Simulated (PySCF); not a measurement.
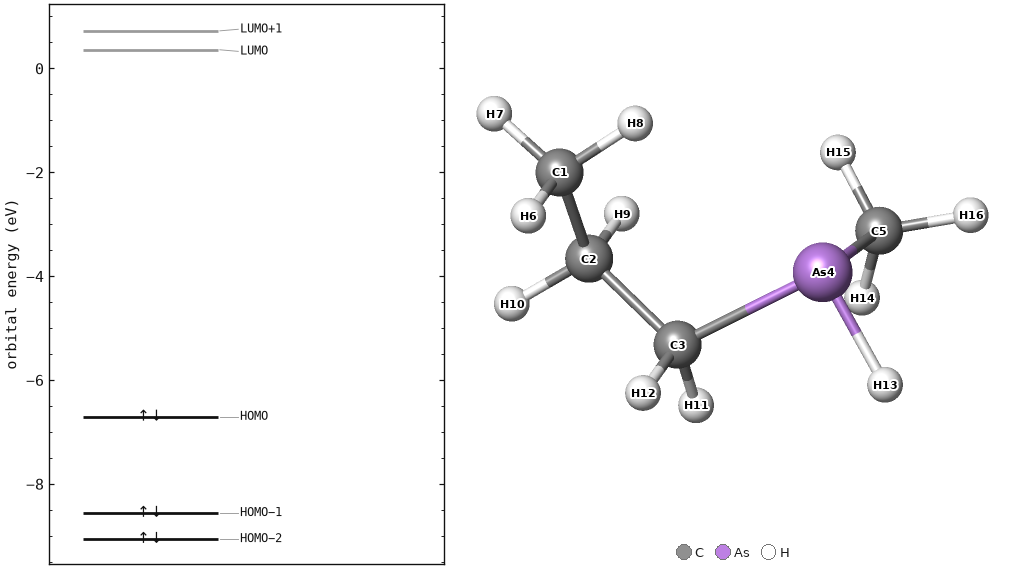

C₄H₁₁As, SMILES CCC[AsH]C. Kohn-Sham orbital energies near the frontier, PBE0/def2-SVPD, PySCF 2.14.0, at a GFN2-xTB geometry (no frequency check), isolated molecule; empty levels in grey, levels within 0.03 eV side by side.

Where do the frontier orbitals lie?

Answer. HOMO at −6.71 eV, LUMO at 0.36 eV, 7.06 eV apart.

List the levels with the atoms that carry most of them (a dash for levels above zero or within 0.03 eV of another, where shares mean little).

Answer.
```
orbital  energy (eV)                Löwdin shares
 LUMO+1         0.72                            –
   LUMO         0.36                            –
   HOMO        −6.71   As4 60 %, C3 12 %, C5 11 %
 HOMO−1        −8.56   As4 24 %, C3 24 %, C5 13 %
 HOMO−2        −9.06  As4 24 %, C5 18 %, H13 18 %
```

Caveats: the tight-binding geometry is rougher than a DFT one and adds to the error; one conformer of a flexible molecule; empty levels above zero depend strongly on the basis.

Timing: the TDDFT PBE0/def2-SVPD run behind this (16 atoms in its input) needed 28 s (wall time) on one thread of Arm Neoverse V2, with a peak memory of 0.84 GiB. The host was shared with other jobs.
